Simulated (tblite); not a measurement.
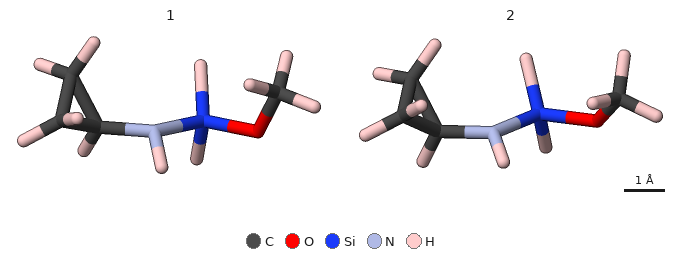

Two geometries of C₄H₁₁NOSi, drawn at one scale. One is the start of a relaxation, the other its converged end. The picture is a stick view, seen from a free direction.

Theory: GFN2-xTB geometry optimisation, gas phase in tblite 0.8.0. 

Which of the two is the end point?

Structure 2 is the relaxed one. The atom that moves furthest after the best rigid fit is an H atom (0.49 Å). By element the largest moves are H 0.49 Å, O 0.36 Å, C 0.22 Å, Si 0.21 Å, N 0.04 Å. Near-neighbour distances that change, for instance: C–N 1.458 → 1.426 Å, H–N 1.034 → 1.012 Å, C–O 1.416 → 1.394 Å, O–Si 1.644 → 1.623 Å. Among the angles between lasting bonds that change: O–Si–H 111.1° → 97.8°, Si–N–H 105.9° → 116.6°, N–Si–H 107.7° → 117.5°. After 114 geometry steps the energy has fallen by 6.33 kcal/mol.

The GFN2-xTB geometry optimisation behind this (18 atoms in its input) took 1.3 s on one thread of Arm Neoverse N1, with a peak memory of 0.18 GiB. The host was shared with other jobs.
